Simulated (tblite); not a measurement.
C4H12OSi: geometry relaxation (part 1 of 2)

System: C4H12OSi.
Method: GFN2-xTB geometry optimisation, gas phase (tblite 0.8.0).

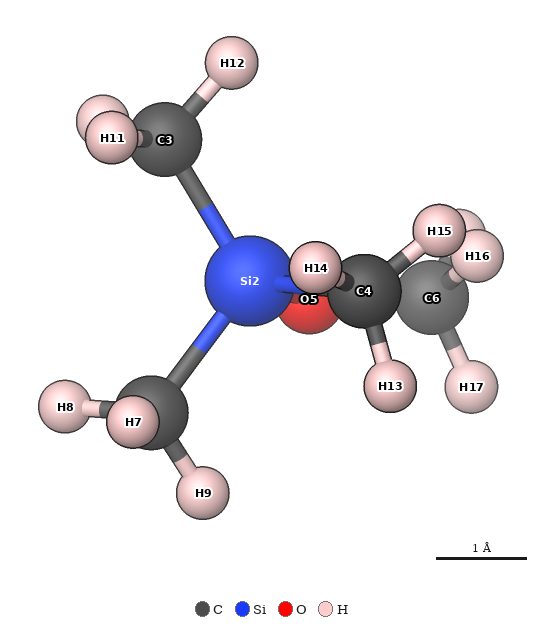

The structure as given in the input (ball-and-stick view, seen at a tilt; atoms are numbered from 1 in the order of the input).

**Input file**
```
{"job": {"kind": "relax", "xc": "GFN2-xTB", "basis": "xTB"}, "charge": 0, "multiplicity": 1}
C     -1.618098    -1.254069     0.207016
Si    -0.289051    -0.020222    -0.205785
C     -0.903245     1.236795    -1.406107
C      0.094734     0.775212     1.442540
O      1.016213    -0.904156    -0.845663
C      2.200661    -0.715614    -0.198731
H     -2.357300    -0.797281     0.918894
H     -2.127084    -1.643609    -0.728136
H     -1.120259    -2.086362     0.739887
H     -1.032567     0.864261    -2.450836
H     -1.868267     1.654719    -1.068349
H     -0.127923     2.060159    -1.472100
H      0.160144    -0.065994     2.142790
H     -0.799215     1.409295     1.693112
H      0.975595     1.400239     1.434036
H      2.279840     0.191174     0.411272
H      2.500938    -1.580078     0.415961
H      3.010656    -0.545174    -1.003586
```

The first line tells a small driver script what to run in tblite; the rest is the geometry in Å.

Machine: 1 CPU thread, shared host.

Run as:
```bash
OMP_NUM_THREADS=1 python <driver script> task.json out
```

**Log**
```
step      E/eV     max force
  0    -557.09068    3.034
  1    -557.42340    0.875
  2    -557.49745    0.626
  3    -557.54238    0.509
  4    -557.58248    0.469
  5    -557.60709    0.386
  6    -557.63442    0.503
  7    -557.65753    0.401
  8    -557.67598    0.368
  9    -557.68717    0.289
 10    -557.69454    0.216
 11    -557.70085    0.172
 12    -557.70708    0.182
 13    -557.71317    0.175
 14    -557.71939    0.180
 15    -557.72611    0.206
 16    -557.73304    0.188
 17    -557.73872    0.155
 18    -557.74205    0.109
 19    -557.74396    0.108
 20    -557.74579    0.132
 21    -557.74795    0.154
 22    -557.75035    0.111
 23    -557.75289    0.132
 24    -557.75570    0.126
 25    -557.75884    0.186
 26    -557.76149    0.156
 27    -557.76282    0.066
 28    -557.76328    0.050
 29    -557.76354    0.044
 30    -557.76381    0.053
 31    -557.76409    0.041
 32    -557.76432    0.049
 33    -557.76455    0.048
 34    -557.76484    0.060
 35    -557.76521    0.061
 36    -557.76558    0.038
 37    -557.76585    0.032
 38    -557.76607    0.038
 39    -557.76631    0.040
 40    -557.76659    0.043
 41    -557.76686    0.033
 42    -557.76707    0.039
 43    -557.76725    0.036
 44    -557.76742    0.034
 45    -557.76760    0.033
 46    -557.76773    0.024
 47    -557.76783    0.022
 48    -557.76791    0.029
 49    -557.76800    0.037
 50    -557.76816    0.042
 51    -557.76843    0.050
 52    -557.76884    0.071
 53    -557.76933    0.069
 54    -557.76976    0.048
 55    -557.77010    0.044
 56    -557.77034    0.032
 57    -557.77050    0.032
 58    -557.77060    0.020
 59    -557.77069    0.024
 60    -557.77081    0.031
 61    -557.77100    0.049
 62    -557.77122    0.049
 63    -557.77138    0.032
 64    -557.77148    0.034
 65    -557.77158    0.029
 66    -557.77188    0.055
 67    -557.77228    0.077
 68    -557.77293    0.086
 69    -557.77351    0.069
 70    -557.77404    0.079
 71    -557.77477    0.096
 72    -557.77551    0.104
 73    -557.77578    0.124
 74    -557.77635    0.037
 75    -557.77654    0.030
 76    -557.77689    0.037
 77    -557.77716    0.044
 78    -557.77760    0.042
 79    -557.77789    0.033
 80    -557.77813    0.033
 81    -557.77836    0.042
 82    -557.77566    0.243
 83    -557.77865    0.037
 84    -557.77883    0.036
 85    -557.77909    0.092
 86    -557.77952    0.041
 87    -557.77977    0.042
 88    -557.77554    0.325
 89    -557.78140    0.057
 90    -557.78242    0.066
 91    -557.77831    0.334
 92    -557.78448    0.068
 93    -557.78570    0.061
 94    -557.77482    0.493
 95    -557.78712    0.055
 96    -557.78799    0.059
 97    -557.78688    0.288
 98    -557.78978    0.060
 99    -557.79043    0.064
100    -557.79166    0.118
101    -557.79245    0.050
102    -557.79331    0.050
103    -557.79373    0.066
104    -557.79439    0.077
105    -557.79545    0.062
106    -557.79688    0.099
107    -557.79832    0.112
108    -557.79986    0.114
109    -557.80156    0.106
110    -557.80327    0.105
111    -557.80521    0.116
112    -557.80667    0.148
113    -557.80811    0.106
114    -557.80964    0.099
115    -557.81176    0.119
116    -557.81381    0.084
117    -557.81491    0.115
118    -557.81609    0.066
119    -557.81720    0.067
120    -557.81839    0.081
121    -557.81959    0.077
122    -557.82073    0.070
123    -557.82154    0.052
124    -557.82210    0.053
125    -557.82245    0.045
126    -557.82281    0.036
127    -557.82319    0.048
128    -557.82356    0.052
129    -557.82390    0.052
130    -557.82425    0.049
131    -557.82463    0.049
132    -557.82500    0.054
133    -557.82526    0.035
134    -557.82542    0.029
135    -557.82554    0.028
136    -557.82564    0.019
137    -557.82572    0.019
138    -557.82578    0.016
139    -557.82584    0.018
140    -557.82591    0.014
141    -557.82595    0.016
142    -557.82599    0.017
143    -557.82604    0.027
144    -557.82610    0.030
145    -557.82616    0.018
146    -557.82621    0.016
147    -557.82625    0.014
148    -557.82630    0.025
149    -557.82636    0.030
150    -557.82643    0.022
151    -557.82647    0.014
152    -557.82651    0.013
153    -557.82655    0.015
154    -557.82659    0.017
155    -557.82664    0.013
156    -557.82669    0.014
157    -557.82674    0.023
158    -557.82681    0.032
159    -557.82691    0.033
160    -557.82699    0.022
161    -557.82706    0.027
162    -557.82713    0.029
163    -557.82721    0.036
164    -557.82733    0.039
165    -557.82745    0.027
166    -557.82755    0.020
167    -557.82762    0.019
168    -557.82768    0.025
169    -557.82772    0.023
170    -557.82775    0.018
171    -557.82779    0.017
172    -557.82781    0.017
173    -557.82783    0.013
174    -557.82785    0.009
175    -557.82787    0.008
176    -557.82788    0.009
177    -557.82790    0.009
178    -557.82791    0.008
```

**Trajectory as extended XYZ (Å, eV, eV/Å), 27 frames, from step=0 to step=178**
```
18
Properties=species:S:1:pos:R:3:forces:R:3 step=0 energy=-557.09068
C    -1.6181   -1.2541    0.2070   -1.0870  -0.9040   0.1020
Si   -0.2891   -0.0202   -0.2058    0.8250  -1.2880  -0.8460
C    -0.9032    1.2368   -1.4061    0.1850   1.5950  -1.5310
C     0.0947    0.7752    1.4425   -1.0680   0.3660   0.3770
O     1.0162   -0.9042   -0.8457   -1.6940   0.9390   0.7230
C     2.2007   -0.7156   -0.1987    2.8730   0.3250  -0.9180
H    -2.3573   -0.7973    0.9189    0.5070  -0.6420  -0.9410
H    -2.1271   -1.6436   -0.7281    0.4460   0.3710   1.4230
H    -1.1203   -2.0864    0.7399   -0.6410   0.1900  -0.3870
H    -1.0326    0.8643   -2.4508    0.0480   0.2310   0.9330
H    -1.8683    1.6547   -1.0683    0.6540  -0.0870  -0.3120
H    -0.1279    2.0602   -1.4721   -1.0950  -0.6280  -0.0230
H     0.1601   -0.0660    2.1428    0.2160   0.7140   0.2050
H    -0.7992    1.4093    1.6931    1.0280  -0.5610   0.1320
H     0.9756    1.4002    1.4340    0.0040   0.0080   0.3500
H     2.2798    0.1912    0.4113   -0.2230  -0.2830   0.0410
H     2.5009   -1.5801    0.4160   -0.1820   0.1690  -0.2340
H     3.0107   -0.5452   -1.0036   -0.7950  -0.5150   0.9070
18
Properties=species:S:1:pos:R:3:forces:R:3 step=7 energy=-557.65753
C    -1.6343   -1.3117    0.2089   -0.3050  -0.1850  -0.0310
Si   -0.3031   -0.0377   -0.2286   -0.0460  -0.0900   0.1050
C    -0.8871    1.2819   -1.4565   -0.0740   0.1910  -0.0880
C     0.0637    0.7806    1.4426   -0.0160   0.1700   0.3630
O     1.0205   -0.8293   -0.7752   -0.0220   0.0560  -0.1020
C     2.2978   -0.6989   -0.2213    0.1300  -0.0790  -0.0520
H    -2.3831   -0.8531    0.8526    0.0920  -0.0870   0.0080
H    -2.1718   -1.6854   -0.6566    0.0940  -0.0430  -0.0590
H    -1.2111   -2.1693    0.7322   -0.0970   0.1180  -0.0620
H    -1.0408    0.8789   -2.4559    0.0680   0.0700   0.1070
H    -1.8336    1.6931   -1.1169   -0.0280  -0.0230  -0.0720
H    -0.1902    2.1185   -1.5204   -0.0360  -0.1580  -0.0900
H     0.1958    0.0325    2.2156   -0.0020  -0.1530   0.0710
H    -0.7584    1.4084    1.7606   -0.1120   0.0970   0.0190
H     0.9517    1.3979    1.4711    0.1130   0.1670  -0.1570
H     2.3272    0.1753    0.4321    0.3350  -0.1090  -0.1280
H     2.5175   -1.5902    0.3729    0.0760   0.0160  -0.0310
H     3.0354   -0.6124   -1.0310   -0.1720   0.0420   0.2010
18
Properties=species:S:1:pos:R:3:forces:R:3 step=14 energy=-557.71939
C    -1.6663   -1.3344    0.1887   -0.0660  -0.0720   0.0540
Si   -0.3325   -0.0270   -0.1842    0.0820   0.0310   0.0450
C    -0.8988    1.2859   -1.4459   -0.0350   0.0740  -0.1200
C     0.0497    0.8069    1.4875   -0.0380   0.0990   0.1080
O     1.0224   -0.7609   -0.7445    0.0270  -0.0530  -0.0390
C     2.3215   -0.7159   -0.2307    0.1160   0.0700  -0.0040
H    -2.4161   -0.9009    0.8432   -0.0980   0.0220  -0.0820
H    -2.1731   -1.7201   -0.6895    0.0410   0.1080  -0.0550
H    -1.2621   -2.1912    0.7178    0.1250  -0.0340  -0.0100
H    -1.0250    0.8788   -2.4431   -0.0210  -0.1790  -0.0090
H    -1.8538    1.7134   -1.1573    0.0010   0.0010   0.0410
H    -0.1928    2.1061   -1.5521    0.0350  -0.0230   0.1510
H     0.2117    0.0626    2.2638    0.0240   0.0290  -0.0190
H    -0.7651    1.4421    1.8153   -0.0590   0.0150   0.0300
H     0.9347    1.4354    1.4449    0.0180   0.0030  -0.0250
H     2.4652    0.1474    0.4160   -0.0060   0.0570   0.1030
H     2.5404   -1.6172    0.3486   -0.0650  -0.0300  -0.0820
H     3.0358   -0.6316   -1.0526   -0.0820  -0.1170  -0.0870
18
Properties=species:S:1:pos:R:3:forces:R:3 step=21 energy=-557.74795
C    -1.6731   -1.3373    0.1804    0.0080  -0.0030  -0.0180
Si   -0.3453   -0.0117   -0.1406    0.0680   0.1040   0.0910
C    -0.9076    1.2672   -1.4353    0.0020   0.0250   0.0030
C     0.0312    0.8475    1.5220    0.0060   0.0000   0.0060
O     1.0225   -0.7076   -0.7138   -0.0560  -0.0330  -0.0370
C     2.3374   -0.7184   -0.2424   -0.0030  -0.0350  -0.0320
H    -2.4689   -0.9381    0.8009    0.0050   0.0100   0.0120
H    -2.1325   -1.6902   -0.7351    0.0360  -0.0260  -0.0740
H    -1.2550   -2.1973    0.6928   -0.0110  -0.0450   0.0110
H    -1.0170    0.8163   -2.4168    0.0240  -0.0070   0.0100
H    -1.8604    1.7158   -1.1751   -0.0220  -0.0370   0.0310
H    -0.1843    2.0734   -1.5204    0.0040   0.0020  -0.0470
H     0.2300    0.1035    2.2914    0.0010   0.1000   0.0020
H    -0.7873    1.4733    1.8675    0.0790  -0.0440  -0.0200
H     0.9156    1.4755    1.4309   -0.0800   0.0200   0.0770
H     2.5509    0.1253    0.4157   -0.0570   0.0210  -0.0110
H     2.5312   -1.6420    0.3057   -0.0210  -0.0680   0.0400
H     3.0083   -0.6758   -1.1013    0.0170   0.0160  -0.0450
18
Properties=species:S:1:pos:R:3:forces:R:3 step=28 energy=-557.76328
C    -1.6576   -1.3390    0.1636    0.0200   0.0220  -0.0050
Si   -0.3348    0.0096   -0.0970    0.0120   0.0030   0.0080
C    -0.9032    1.2578   -1.4184   -0.0020  -0.0080   0.0230
C     0.0351    0.8869    1.5598   -0.0030  -0.0050  -0.0050
O     1.0046   -0.7009   -0.7148   -0.0080  -0.0450   0.0200
C     2.3260   -0.7438   -0.2666   -0.0180   0.0080   0.0030
H    -2.4861   -0.9631    0.7557    0.0020  -0.0010  -0.0170
H    -2.0615   -1.6687   -0.7885    0.0090  -0.0120   0.0090
H    -1.2611   -2.2140    0.6703    0.0130   0.0200  -0.0010
H    -0.9998    0.7686   -2.3832   -0.0120   0.0190   0.0110
H    -1.8655    1.6913   -1.1684    0.0010   0.0140  -0.0150
H    -0.1897    2.0687   -1.5346   -0.0300   0.0150  -0.0050
H     0.2533    0.1654    2.3429    0.0080   0.0100  -0.0010
H    -0.8004    1.4908    1.8979   -0.0150  -0.0150  -0.0100
H     0.8939    1.5484    1.4763   -0.0100  -0.0050  -0.0160
H     2.5513    0.0988    0.3890    0.0320  -0.0070   0.0070
H     2.5087   -1.6731    0.2805   -0.0060   0.0040  -0.0220
H     2.9825   -0.7045   -1.1382    0.0090  -0.0180   0.0160
18
Properties=species:S:1:pos:R:3:forces:R:3 step=35 energy=-557.76521
C    -1.6505   -1.3353    0.1588    0.0110   0.0150  -0.0040
Si   -0.3300    0.0152   -0.0931   -0.0210  -0.0330  -0.0470
C    -0.9064    1.2633   -1.4129   -0.0050  -0.0080   0.0110
C     0.0348    0.8906    1.5627    0.0010  -0.0010  -0.0180
O     0.9988   -0.7206   -0.7043    0.0370   0.0260   0.0190
C     2.3250   -0.7529   -0.2671   -0.0170  -0.0090   0.0120
H    -2.4864   -0.9610    0.7409    0.0000  -0.0120  -0.0070
H    -2.0436   -1.6722   -0.7953    0.0120  -0.0100   0.0100
H    -1.2494   -2.2046    0.6719   -0.0130   0.0180   0.0040
H    -1.0042    0.7692   -2.3749   -0.0010   0.0160  -0.0070
H    -1.8712    1.6933   -1.1665   -0.0070  -0.0040   0.0170
H    -0.2029    2.0812   -1.5366    0.0060   0.0090   0.0020
H     0.2613    0.1770    2.3497    0.0050  -0.0180  -0.0010
H    -0.8101    1.4833    1.8941   -0.0190   0.0210   0.0200
H     0.8855    1.5603    1.4750    0.0070   0.0300  -0.0020
H     2.5569    0.0902    0.3872   -0.0090  -0.0320  -0.0060
H     2.5080   -1.6836    0.2764    0.0310   0.0050   0.0060
H     2.9803   -0.7141   -1.1397   -0.0180  -0.0120  -0.0070
18
Properties=species:S:1:pos:R:3:forces:R:3 step=42 energy=-557.76707
C    -1.6441   -1.3322    0.1511   -0.0030  -0.0170   0.0100
Si   -0.3267    0.0206   -0.0939   -0.0260  -0.0090  -0.0050
C    -0.9126    1.2710   -1.4079    0.0080  -0.0050  -0.0040
C     0.0295    0.9018    1.5613    0.0030   0.0070  -0.0050
O     1.0004   -0.7305   -0.6872   -0.0160  -0.0020   0.0080
C     2.3297   -0.7699   -0.2649    0.0000  -0.0050  -0.0060
H    -2.4931   -0.9638    0.7170   -0.0070   0.0170  -0.0110
H    -2.0181   -1.6871   -0.8038    0.0070   0.0000  -0.0030
H    -1.2430   -2.1904    0.6811    0.0010  -0.0120   0.0160
H    -1.0118    0.7823   -2.3724   -0.0060   0.0070  -0.0090
H    -1.8804    1.6913   -1.1534    0.0140  -0.0090   0.0100
H    -0.2174    2.0960   -1.5333    0.0040   0.0040   0.0170
H     0.2734    0.1899    2.3451    0.0060  -0.0080  -0.0040
H    -0.8223    1.4807    1.9014   -0.0110  -0.0010   0.0000
H     0.8678    1.5870    1.4701    0.0090   0.0180  -0.0030
H     2.5718    0.0686    0.3899    0.0090   0.0110  -0.0120
H     2.5238   -1.7008    0.2747   -0.0240  -0.0140   0.0000
H     2.9689   -0.7352   -1.1489    0.0330   0.0190   0.0010
18
Properties=species:S:1:pos:R:3:forces:R:3 step=49 energy=-557.76800
C    -1.6424   -1.3350    0.1504    0.0010  -0.0020   0.0010
Si   -0.3270    0.0202   -0.0939    0.0000   0.0020   0.0000
C    -0.9133    1.2727   -1.4057    0.0000   0.0050   0.0050
C     0.0273    0.9100    1.5579   -0.0010  -0.0040   0.0030
O     1.0005   -0.7352   -0.6790   -0.0130   0.0020  -0.0340
C     2.3320   -0.7779   -0.2657    0.0060   0.0010  -0.0010
H    -2.5004   -0.9614    0.6993   -0.0030   0.0060  -0.0070
H    -2.0016   -1.6992   -0.8068    0.0040  -0.0070   0.0010
H    -1.2461   -2.1872    0.6942   -0.0080   0.0040   0.0120
H    -1.0165    0.7950   -2.3755    0.0080  -0.0010   0.0110
H    -1.8809    1.6872   -1.1418    0.0000   0.0040  -0.0030
H    -0.2217    2.1021   -1.5234    0.0030  -0.0060   0.0080
H     0.2830    0.1971    2.3370    0.0120   0.0030   0.0110
H    -0.8295    1.4777    1.9057   -0.0050  -0.0090  -0.0100
H     0.8572    1.6059    1.4658   -0.0020  -0.0010  -0.0130
H     2.5817    0.0593    0.3872   -0.0050   0.0150   0.0220
H     2.5220   -1.7114    0.2704    0.0040  -0.0080   0.0070
H     2.9715   -0.7407   -1.1500   -0.0010  -0.0030  -0.0120
18
Properties=species:S:1:pos:R:3:forces:R:3 step=56 energy=-557.77034
C    -1.6396   -1.3429    0.1530   -0.0170  -0.0020  -0.0110
Si   -0.3223    0.0072   -0.0991    0.0180   0.0110   0.0230
C    -0.9139    1.2799   -1.3874    0.0020   0.0100  -0.0070
C     0.0279    0.9134    1.5447    0.0030   0.0020   0.0080
O     1.0060   -0.7339   -0.7021    0.0060   0.0100   0.0130
C     2.3328   -0.7903   -0.2704    0.0000   0.0070  -0.0090
H    -2.5222   -0.9429    0.6405   -0.0110   0.0050  -0.0030
H    -1.9521   -1.7498   -0.8031   -0.0060  -0.0250  -0.0040
H    -1.2758   -2.1694    0.7557    0.0170   0.0100   0.0070
H    -1.0136    0.8293   -2.3698    0.0080  -0.0150  -0.0010
H    -1.8817    1.6887   -1.1163   -0.0060  -0.0030   0.0030
H    -0.2216    2.1118   -1.4791    0.0050   0.0090  -0.0120
H     0.3282    0.2245    2.3302   -0.0040   0.0040  -0.0170
H    -0.8513    1.4453    1.8946    0.0220  -0.0110   0.0150
H     0.8229    1.6466    1.4303   -0.0110  -0.0110   0.0000
H     2.5794    0.0415    0.3929   -0.0140  -0.0210  -0.0100
H     2.5120   -1.7299    0.2609   -0.0130   0.0230  -0.0130
H     2.9807   -0.7498   -1.1491   -0.0010  -0.0040   0.0180
18
Properties=species:S:1:pos:R:3:forces:R:3 step=63 energy=-557.77138
C    -1.6406   -1.3448    0.1487    0.0160   0.0030   0.0080
Si   -0.3218    0.0079   -0.0979   -0.0200  -0.0120  -0.0120
C    -0.9115    1.2859   -1.3802   -0.0050  -0.0080  -0.0020
C     0.0287    0.9163    1.5437   -0.0010  -0.0140  -0.0100
O     1.0064   -0.7243   -0.7116   -0.0020   0.0050  -0.0020
C     2.3302   -0.7954   -0.2744   -0.0110   0.0030   0.0050
H    -2.5387   -0.9373    0.6001   -0.0110   0.0080   0.0080
H    -1.9273   -1.7897   -0.7986    0.0230   0.0110  -0.0190
H    -1.2842   -2.1470    0.7873    0.0030  -0.0040   0.0230
H    -1.0055    0.8342   -2.3625   -0.0080   0.0100  -0.0110
H    -1.8818    1.6866   -1.1062   -0.0050   0.0080  -0.0250
H    -0.2228    2.1213   -1.4678   -0.0050  -0.0010  -0.0100
H     0.3556    0.2352    2.3236    0.0150  -0.0210   0.0080
H    -0.8552    1.4284    1.9085   -0.0060   0.0030   0.0130
H     0.8041    1.6664    1.4144    0.0180   0.0100   0.0130
H     2.5773    0.0300    0.3951    0.0080  -0.0030   0.0120
H     2.4981   -1.7394    0.2512   -0.0030   0.0020   0.0050
H     2.9850   -0.7549   -1.1473   -0.0060   0.0010  -0.0050
18
Properties=species:S:1:pos:R:3:forces:R:3 step=70 energy=-557.77404
C    -1.6386   -1.3434    0.1546    0.0060   0.0210   0.0100
Si   -0.3313    0.0188   -0.1026   -0.0330   0.0310   0.0010
C    -0.9153    1.2913   -1.3932   -0.0170   0.0030  -0.0120
C     0.0390    0.9020    1.5494    0.0260   0.0150   0.0100
O     1.0005   -0.6922   -0.7337   -0.0110   0.0210   0.0190
C     2.3133   -0.7897   -0.2715    0.0000   0.0000  -0.0050
H    -2.5607   -0.9307    0.5537    0.0310  -0.0260  -0.0240
H    -1.8774   -1.8331   -0.7863    0.0250   0.0090   0.0750
H    -1.2890   -2.1041    0.8485   -0.0430   0.0040  -0.0480
H    -0.9976    0.8321   -2.3732   -0.0060   0.0000  -0.0080
H    -1.8890    1.6953   -1.1376   -0.0100  -0.0020   0.0040
H    -0.2264    2.1265   -1.4825    0.0010  -0.0090   0.0060
H     0.4018    0.2075    2.3023   -0.0160  -0.0190   0.0010
H    -0.8367    1.3972    1.9561   -0.0150  -0.0350  -0.0150
H     0.8018    1.6647    1.4193    0.0250   0.0200  -0.0110
H     2.5652    0.0232    0.4115   -0.0180   0.0050   0.0170
H     2.4576   -1.7415    0.2462    0.0120  -0.0120  -0.0050
H     2.9787   -0.7447   -1.1346    0.0420  -0.0280  -0.0140
```

The GFN2-xTB geometry optimisation behind this (18 atoms in its input) took 2.4 s (wall time) on one thread of Arm Neoverse V2. The machine was shared with other jobs.
